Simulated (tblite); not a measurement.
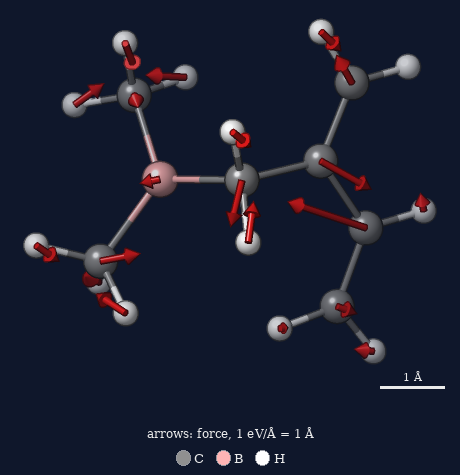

Starting geometry of C$_{7}$H$_{13}$B with the computed forces as red arrows. A ball-and-stick model, seen face on.

Theory: GFN2-xTB geometry optimisation, gas phase in tblite. 

> What follows when this structure is relaxed?

It isn't relaxed: the largest force vector, on a C atom, is 1.62 eV/Å. The final displacements have little in common with the starting forces (cosine between the two patterns 0.12). The atom that moves furthest after the best rigid fit is an H atom (1.31 Å). By element the largest moves are H 1.31 Å, C 0.71 Å, B 0.16 Å. Some distances before and after: C–C 1.507 → 1.458 Å, B–C 1.603 → 1.578 Å, C–H 1.114 → 1.091 Å, C–H 1.094 → 1.077 Å. Bond angles that change, for instance: C–C–B 110.4° → 116.1°, C–C–C 122.3° → 117.8°, H–C–H 109.8° → 105.9°. Among other motions, groups turn about B–C by about 35°, B–C by about 35°, B–C by about 25°. The energy falls by 24.5 kJ/mol in 141 geometry steps. The run took 0.91 s on 1 thread of Arm Neoverse V1, on a shared host.
